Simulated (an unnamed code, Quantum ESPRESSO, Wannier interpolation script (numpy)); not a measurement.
# free-standing square Ru monolayer, spacing 3.069 A: intrinsic Hall effects

Wanted: a Wannier model of free-standing square Ru monolayer, spacing 3.069 A with spin–orbit coupling, checked against the run, and its Hall response.

Calculated with the unnamed code; PBE, plane waves, spinors with spin–orbit coupling; Wannier interpolation.

### Step 1. Set-up

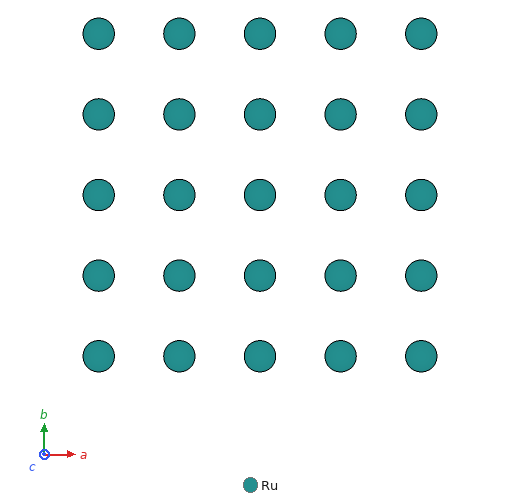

Start, viewed from above; ruthenium teal. 4×4×1 cells are drawn. Some periodic images of atoms are drawn too.

The cell holds 1 atom: 1 Ru. Its edges and angles: a = 3.069 Å, b = 3.069 Å, c = 14.000 Å, α = 90.0°, β = 90.0°, γ = 90.0°. model lattice. Vacuum lies along c.

 

### Step 2. Self-consistent run

Without spin–orbit coupling the anomalous Hall conductivity of a collinear magnet vanishes, so the run uses two-component states. It also sets the energy scale for the windows of the Wannier step. With the coupling on, the direction of the moments lowers the symmetry and decides which components may be finite. A path through the zone is solved too, as a test for the model.

Starting order: parallel moments, majority spin along (0.00, 0.00, 1.00).

The input, input.yaml:

```yaml
crystal:
  lattice:
    - [3.069, 0.0, 0.0]
    - [0.0, 3.069, 0.0]
    - [0.0, 0.0, 14.0]
  atoms:
    - { symbol: Ru, position: [0.0, 0.0, 0.5], spin: 1.5, spin_axis: [0.0, 0.0, 1.0] }
kpoints:
  mp_grid: { grid: [7, 7, 1] }
  band_path:
    path: [[0.0, 0.0, 0.0], [0.0, 0.5, 0.0], [0.5, 0.5, 0.0], [0.0, 0.0, 0.0]]
    npoints: 15
scf:
  occupations: { method: fermi_dirac, width: 0.05 }
  n_extra_bands: 12
  max_iter: 120
hamiltonian:
  xc: pbe
  pseudopotentials: { kind: nc_fr }
magnetization:
  noncollinear: true
  spin_orbit: true
basis:
  ecutwfc: 910.0
output:
  write_bands: true
  eigenvalues: true
checkpoint:
  write: ck
```

Launch:

```sh
$ dft run input.yaml --threads 2 --pin off --max-ram 6144MiB --backend cpu --events-out ev --progress --plain --runs-dir out
```

Numbers of over 12 decimals in the logs are rounded to 6 here.

What it wrote:

```text
Warning: basis.ecutwfc = 910 eV is below the records' recommended 1142.878222 eV, and the density's cutoff is lower with it unless basis.ecutrho_ratio is high enough to keep the records' density cutoff: compare with a run at a higher cutoff
scf.n_extra_bands = 12 over 16 filled bands (N_el = 16.0): the run solves 28 bands
Engine: dft, x86_64-unknown-linux-gnu
Pseudopotentials: kind: nc_fr
Pseudopotential: Ru, nc_fr, valence charge 16, recommended cutoff 1142.878222 eV (normal), Ru.nc_fr.paw (PseudoDojo's, or run here from an input of PseudoDojo's: the run reads no file of this project's for it)
Functional definition: PBE
  parameter kappa = 0.804
  parameter beta = 0.066725
  exchange = pbe_x(kappa = kappa, mu = beta*pi^2/3)
  correlation = pbe_c(beta = beta)
Crystal: 1 atoms, lattice volume = 131.863 Å³
Basis set: ecut = 910 eV, 8245 PW (Γ)
Bands: 28, of which v1, the nominal top of the filled ones, is band 16 counted from 1 (15 counted from 0)
Symmetry: 8 space group operations + 8 with time reversal
Magnetic group: BNS 123.345 (UNI 1005), of the structure as read, at distance tolerance 5.1e-5 Å
k-points: 10 of 49 (time reversal used)
Projection manifold: j_resolved (fully-relativistic pseudo-atomic orbitals)
Non-local potential: Ru, projectors of the file, l = 0: 2, l = 1: 4, l = 2: 4
Initial density: superposition of atomic densities (neutral atoms: chi_scale 0, normalization atom)
Starting moments: Σ|m| = 1.5 μB on 1 of 1 site
Initial wavefunctions: pseudopotential atomic-orbital guess
Functional: x = pbe(κ = 0.804, μ = 0.219515), c = pbe(β = 0.066725)
SCF iter   1: F=—  HF=-2746.048870 eV  |F-HF|=—  |Δ(HF+E_count)|=         —  Δρ=2.85e-2  dr2=5.75e-1  dr2_m=2.48e-1  ethr=3.10e-3  |M|=2.27e0 ∫|m|=2.27e0 μB  |m|>n=1.4e-1 m-floor=1.4e-1 τ_xc=0.0e0 mc-row=1.4e-1  β_m=1.00  ⟨swp⟩=8.5  Hψ=1781  notcnv=0  defer=16
preconditioner: auto → none  [metal: Δε(μ)=0.050 eV  Ē_g=5.780 eV  σ=0.050 eV  W_gap=0.25  n_scr=8 (ndim 8)  ℏωp=9.1 eV  f_vac=0.677  D(μ)=3.74/eV (n_scr^D=30)  sad-step TF]
SCF iter   2: F=—  HF=-2746.307691 eV  |F-HF|=—  |Δ(HF+E_count)|=   2.59e-1  Δρ=1.62e-2  dr2=2.60e-1  dr2_m=8.06e-2  ethr=3.10e-3  |M|=2.66e0 ∫|m|=2.68e0 μB  |m|>n=1.0e-1 m-floor=1.0e-1 τ_xc=7.9e-3 mc-row=1.0e-1 uncertified=46  β_m=1.00  ⟨swp⟩=2.8  Hψ=554  notcnv=0  defer=30
SCF iter   3: F=—  HF=-2746.310290 eV  |F-HF|=—  |Δ(HF+E_count)|=   2.60e-3  Δρ=7.48e-3  dr2=7.04e-2  dr2_m=3.01e-3  ethr=1.63e-3  |M|=2.68e0 ∫|m|=2.71e0 μB  |m|>n=8.3e-2 m-floor=8.3e-2 τ_xc=1.5e-2 mc-row=8.3e-2 uncertified=2512  β_m=1.00  ⟨swp⟩=2.3  Hψ=401  notcnv=0  defer=42
SCF iter   4: F=—  HF=-2746.297899 eV  |F-HF|=—  |Δ(HF+E_count)|=   1.24e-2  Δρ=3.07e-3  dr2=4.54e-3  dr2_m=1.61e-3  ethr=4.40e-4  |M|=2.67e0 ∫|m|=2.71e0 μB  |m|>n=4.7e-2 m-floor=4.7e-2 τ_xc=2.0e-2 mc-row=4.7e-2 uncertified=6096  β_m=1.00  ⟨swp⟩=2.1  Hψ=506  notcnv=0  defer=42
SCF iter   5: F=—  HF=-2746.299149 eV  |F-HF|=—  |Δ(HF+E_count)|=   1.25e-3  Δρ=1.15e-3  dr2=1.68e-3  dr2_m=5.78e-4  ethr=2.84e-5  |M|=2.67e0 ∫|m|=2.72e0 μB  |m|>n=3.5e-2 m-floor=3.6e-2 τ_xc=2.3e-2 mc-row=3.6e-2 uncertified=16120  β_m=1.00  ⟨swp⟩=2.3  Hψ=480  notcnv=0  defer=42
SCF iter   6: F=—  HF=-2746.299224 eV  |F-HF|=—  |Δ(HF+E_count)|=   7.45e-5  Δρ=7.66e-4  dr2=1.09e-4  dr2_m=3.83e-4  ethr=1.05e-5  |M|=2.67e0 ∫|m|=2.72e0 μB  |m|>n=1.4e-3 m-floor=1.4e-3 τ_xc=2.6e-2 mc-row=1.4e-3 uncertified=11810  β_m=1.00  ⟨swp⟩=2.0  Hψ=322  notcnv=0  defer=42
SCF iter   7: F=—  HF=-2746.299421 eV  |F-HF|=—  |Δ(HF+E_count)|=   1.97e-4  Δρ=6.60e-4  dr2=7.76e-5  dr2_m=2.68e-4  ethr=6.83e-7  |M|=2.67e0 ∫|m|=2.72e0 μB  |m|>n=0.0e0 m-floor=0.0e0 τ_xc=2.8e-2 mc-row=0.0e0 uncertified=21070  β_m=0.30  ⟨swp⟩=2.1  Hψ=394  notcnv=0  defer=42
Mixer restart at iter 7: flushing history
spin-set hold released at iteration 7 (site moments contracting): the magnetisation degrees of freedom join the quasi-Newton model from the next iteration; the mixer history was flushed
SCF iter   8: F=—  HF=-2746.299549 eV  |F-HF|=—  |Δ(HF+E_count)|=   1.28e-4  Δρ=5.66e-4  dr2=1.71e-5  dr2_m=1.95e-4  ethr=4.85e-7  |M|=2.67e0 ∫|m|=2.72e0 μB  |m|>n=0.0e0 m-floor=0.0e0 τ_xc=3.1e-2 mc-row=0.0e0 uncertified=18428  β_m=0.65  ⟨swp⟩=2.3  Hψ=371  notcnv=0  defer=42
SCF iter   9: F=—  HF=-2746.299859 eV  |F-HF|=—  |Δ(HF+E_count)|=   3.10e-4  Δρ=2.34e-4  dr2=1.38e-5  dr2_m=3.39e-5  ethr=1.07e-7  |M|=2.67e0 ∫|m|=2.72e0 μB  |m|>n=0.0e0 m-floor=0.0e0 τ_xc=4.0e-2 mc-row=0.0e0 uncertified=98  β_m=0.73  ⟨swp⟩=3.1  Hψ=517  notcnv=0  defer=42
SCF iter  10: F=—  HF=-2746.299930 eV  |F-HF|=—  |Δ(HF+E_count)|=   7.10e-5  Δρ=1.62e-4  dr2=4.65e-5  dr2_m=1.79e-6  ethr=8.60e-8  |M|=2.67e0 ∫|m|=2.71e0 μB  |m|>n=0.0e0 m-floor=0.0e0 τ_xc=4.5e-2 mc-row=0.0e0 uncertified=4084  β_m=0.55  ⟨swp⟩=3.2  Hψ=521  notcnv=0  defer=42
SCF iter  11: F=—  HF=-2746.299920 eV  |F-HF|=—  |Δ(HF+E_count)|=   9.95e-6  Δρ=3.38e-5  dr2=2.12e-7  dr2_m=9.61e-7  ethr=8.60e-8  |M|=2.67e0 ∫|m|=2.71e0 μB  |m|>n=0.0e0 m-floor=0.0e0 τ_xc=4.6e-2 mc-row=0.0e0 uncertified=5296  β_m=0.78  ⟨swp⟩=2.1  Hψ=395  notcnv=0  defer=42
SCF iter  12: F=—  HF=-2746.299921 eV  |F-HF|=—  |Δ(HF+E_count)|=   8.42e-7  Δρ=6.57e-6  dr2=9.22e-9  dr2_m=2.80e-8  ethr=6.25e-10  |M|=2.67e0 ∫|m|=2.71e0 μB  |m|>n=0.0e0 m-floor=0.0e0 τ_xc=4.7e-2 mc-row=0.0e0 uncertified=166  β_m=0.89  ⟨swp⟩=12.5  Hψ=1553  notcnv=0
SCF iter  13: F=-2746.299921 eV  HF=-2746.299921 eV  |F-HF|=2.07e-9  |Δ(HF+E_count)|=   2.86e-8  Δρ=1.98e-6  dr2=3.06e-10  dr2_m=2.59e-9  ethr=5.76e-11  |M|=2.67e0 ∫|m|=2.71e0 μB  |m|>n=0.0e0 m-floor=0.0e0 τ_xc=4.7e-2 mc-row=0.0e0 uncertified=90  ⟨swp⟩=5.0  Hψ=897  notcnv=0
SCF 1 converged in 13 iterations: F = -2746.299921 eV  dr2 = 3.06e-10
NSCF: frozen V_eff on 46 k-points
SCF converged after 13 iterations
Magnetization: |M| = 2.6696 μB,  M = (-0.0000, +0.0000, +2.6696) μB
Absolute magnetization: 2.7147 μB (∫|m|)
  site 0: m = (-0.0000, -0.0000, +2.4700) μB, |m| = 2.4700 μB  (R = 1.27 Å)
Free energy (F): -2746.299921 eV
Harris-Foulkes:  -2746.299921 eV  (|F-HF|=2.07e-9)
Internal energy: -2746.282497 eV  (E = F + TS)
E sigma→0 (E₀):  -2746.291209 eV
Entropy (-TS):   -0.017424 eV (-17.424 meV/atom)
Fermi energy:    -1.523507 eV
--- Per-component energies (eV) ---
  E_band       = -433.527453
  E_kinetic    = 889.401570
  E_local      = -6664.073608  (includes V_loc(G=0)·N_el)
  E_nonlocal   = 207.948696
  E_hartree    = 2754.482621
  E_xc         = -460.613960
  E_vxc        = -375.769655  (∫ρ·V_xc dr)
  E_ewald      = 526.572184
  E_smearing   = -0.017424  (= −TS)
  E_closure    = -0.000000  (closes the sum)
  Σ components = -2746.299921   (vs F -2746.299921, Δ=0.00e0)
--- Band table (eV; the first three rows and the last of 10) ---
  k-point 0: bands = [... 12 lower, -3.2180, -2.6935, -2.5084, -1.9360, -1.5032, -0.7983, -0.6412, -0.1860, ... 8 higher]
  k-point 1: bands = [... 12 lower, -3.0219, -2.9531, -2.5571, -2.1113, -1.3960, -1.2719, -0.6855, -0.1313, ... 8 higher]
  k-point 2: bands = [... 12 lower, -2.7105, -2.5175, -2.4566, -2.0073, -1.9601, -1.1187, -0.6304, -0.5602, ... 8 higher]
  k-point 9: bands = [... 12 lower, -2.9092, -2.0049, -1.8973, -1.2269, -0.5643, 0.0599, 2.2848, 2.8576, ... 8 higher]
```

It took 23 s on 2 threads of Intel Xeon 6975P-C (Granite Rapids), shared host; peak memory 0.89 GiB.

Numbers from this step:

- Fermi energy: -1.524 eV
- magnetization: 2.670 μB

Spin moment about the atom, smooth weight 0.5 Å wide by atom:

| atom | x (μB) | y (μB) | z (μB) | size |
| --- | --- | --- | --- | --- |
| Ru1 | 0.00 | 0.00 | 2.07 | 2.07 |

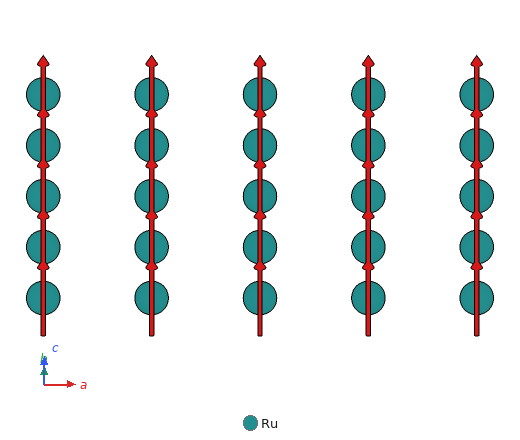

Spin moment about the atom, smooth weight 0.5 Å wide as arrows, the longest 2.07 μB. 4×4×1 cells are drawn. Some periodic images of atoms are drawn too.

The run ends ferromagnetic, in the typed pattern.

The cutoff lies under the one recommended for these potentials, to save time; total energies need not be converged at it.

### Step 3. Wannier functions

Hall sums need up to millions of k-points, far too many to solve directly. Wannier functions carry the Hamiltonian from a coarse mesh to any point. States in the frozen window are kept exactly on the mesh, and the wide outer window gives the s and p orbitals states to project on.

Trial orbitals: Ru 5s, Ru 5p and Ru 4d (18 spinor functions). The windows are counted from the Fermi energy of the run before: outer to 38.0 eV above it, frozen to 3.0 eV.

input.yaml, the sections that differ from step 2:

```yaml
kpoints:
  mp_grid: { grid: [7, 7, 1] }
checkpoint:
  read: ck
  post_process_only: true
output:
  wannier:
    kmesh: [5, 5, 1]
    projections:
      - { species: Ru, l: s, shell: 5 }
      - { species: Ru, l: p, shell: 5 }
      - { species: Ru, l: d, shell: 4 }
    seedname: w
    disentanglement:
      window: [-5.23, 36.48]
      frozen_window: [-5.23, 1.48]
      conv_tol: 1.0e-07
      mix: 1.0
    minimise: true
    conv_tol: 1.0e-05
    max_iter: 1500
    write_tb: true
    ahc: { kmesh: [15, 15, 1], sigma_tolerance_s_per_cm: 50.0 }
# crystal, scf, hamiltonian, magnetization, basis: as in step 2
```

What it wrote:

```text
[...]
Ru: the file doesn't list 5p, so it is added from the neutral free atom
[...]
Crystal: 1 atoms, lattice volume = 131.863 Å³
Basis set: ecut = 910 eV, 8245 PW (Γ)
Bands: 28, of which v1, the nominal top of the filled ones, is band 16 counted from 1 (15 counted from 0)
Symmetry: 8 space group operations + 8 with time reversal
[...]
k-points: 10 of 49 (time reversal used)
Projection manifold: j_resolved (fully-relativistic pseudo-atomic orbitals)
[...]
Stability of the state it starts from, as read at its close in the noncollinear treatment: not read negative (Ritz values of 1 − χ₀K, real part plus size of imaginary part, from 0.45 to 0.49, by its mixing steps under the symmetry group of the SCF that read it)
Starting moments: Σ|m| = 1.5 μB on 1 of 1 site; this step starts from the density that it was given
[...]
NSCF: frozen V_eff on 10 k-points
SCF 1: post-processed at a frozen density
[...]
the Wannier pass solved 9 of the 25 points of its mesh, and has the states at the others by symmetry: states obtained by the crystal's operations at points that were solved too leave a residual of 2.07e-13 eV (read by the count's bands and the next), within 1.11e-5 eV
[...]
post-processed at a frozen density (a non-self-consistent diagonalisation pass)
Frozen density: held to its close (this run's Kohn–Sham map moves it by 1.007 times the closing residual that it is held to, a close tighter than 2.5e-8 e/Å³ being held as that figure; up to 4 times is held)
Magnetization: |M| = 2.6696 μB,  M = (+0.0000, +0.0000, +2.6696) μB
Absolute magnetization: 2.7147 μB (∫|m|)
  site 0: m = (+0.0000, -0.0000, +2.4700) μB, |m| = 2.4700 μB  (R = 1.27 Å)
Free energy (F): -2746.299921 eV
[...]
Internal energy: -2746.282497 eV  (E = F + TS)
E sigma→0 (E₀):  -2746.291209 eV
Entropy (-TS):   -0.017424 eV (-17.424 meV/atom)
Fermi energy:    -1.523507 eV
[...]
--- Band table (eV; the first three rows and the last of 10) ---
  k-point 0: bands = [... 12 lower, -3.2180, -2.6935, -2.5084, -1.9360, -1.5032, -0.7983, -0.6412, -0.1860, ... 8 higher]
  k-point 1: bands = [... 12 lower, -3.0219, -2.9531, -2.5571, -2.1113, -1.3960, -1.2719, -0.6855, -0.1313, ... 8 higher]
  k-point 2: bands = [... 12 lower, -2.7105, -2.5175, -2.4566, -2.0073, -1.9601, -1.1187, -0.6304, -0.5602, ... 8 higher]
  k-point 9: bands = [... 12 lower, -2.9092, -2.0049, -1.8973, -1.2269, -0.5643, 0.0599, 2.2848, 2.8576, ... 8 higher]
Wannier search: line search 1 of at most 1500: gauge-dependent spread (as the search counts it) 11.8230523 Å², largest recent change 2.9e0 Å² and fall left 6.7e-2 Å² against conv_tol 1.0e-5 Å², 0 stops escaped
WARN: <dir> by an estimate from the overlaps, the levels of the selected subspace lie 0.028 eV from the frozen bands on average, midway between mesh points. Up to 0.02 eV counts as a good interpolation. More projections, another frozen window or a finer output.wannier.kmesh can bring them closer
```

The job ended after 2.5 min (2 threads; peak memory 2.1 GiB).

This step gave:

| Quantity | Value |
| --- | --- |
| gauge-invariant spread | 18.33 Å² |
| total spread | 23.21 Å² |
| line searches of the spread | 83 |
| subspace iterations | 55 |
| mean miss of frozen states between mesh points | 0.02816 eV |

w.ahc.toml

```text
mesh = [15, 15, 1]
sigma_tolerance_s_per_cm = 50.0
# the errors of sigma are of its sum over the zone: they say nothing of the Wannier model that is summed
dis_n_iter = 55
dis_converged = true
minimise_n_iter = 83
minimise_converged = true
minimise_end = "settled"
b_vectors_match_mmn = true
fermi_source = "both-meshes"

[[fermi]]
fermi_ev = -1.5228
sigma_source = "wannier-interpolation"
sigma_s_per_cm = [-0.0233, -0.0069, -45.0473]

[fermi.scan]
fermi_ev = -1.5228
bz_sum = "stratified"
sigma_s_per_cm = [-0.0233, -0.0069, -45.0473]
sigma_error_s_per_cm = [0.0074, 0.0059, 0.9124]
stratified_sigma_s_per_cm = [-0.0233, -0.0069, -45.0473]
stratified_standard_error_s_per_cm = [0.0074, 0.0059, 0.9124]
near_crossing_error_s_per_cm = 5.4854
filled_states_min_max = [7, 9]
cells_refined = 0

[fermi.scan.terms_ang2]
omega_bar = [0.0000, -0.0000, -0.0012]
d_a = [0.0000, 0.0001, 0.0366]
d_d = [0.0000, 0.0000, 0.2085]
```

(Part 1 of 3 ends here.)

[Logs and program files are shortened in this print: banners, set-up blocks, solver, clock and traceback lines can be left out without a mark of their own.]

[Logs are printed without paths, hosts, clocks, repeated set-up lines and the standing remarks that a program may print on its own settings, such as how far it seeks lower states.]

[Hosts, paths, dates, database ids (printed as entryN), source tags and the programs' standing remarks are cut or masked in the printed files.]

[Where a cell is said to come from a database of computed structures, the database is the Materials Project.]

[Lattice constants of own cells that a recipe calls measured were typed without a cited source.]

[This study's Quantum ESPRESSO runs used version 7.5.]
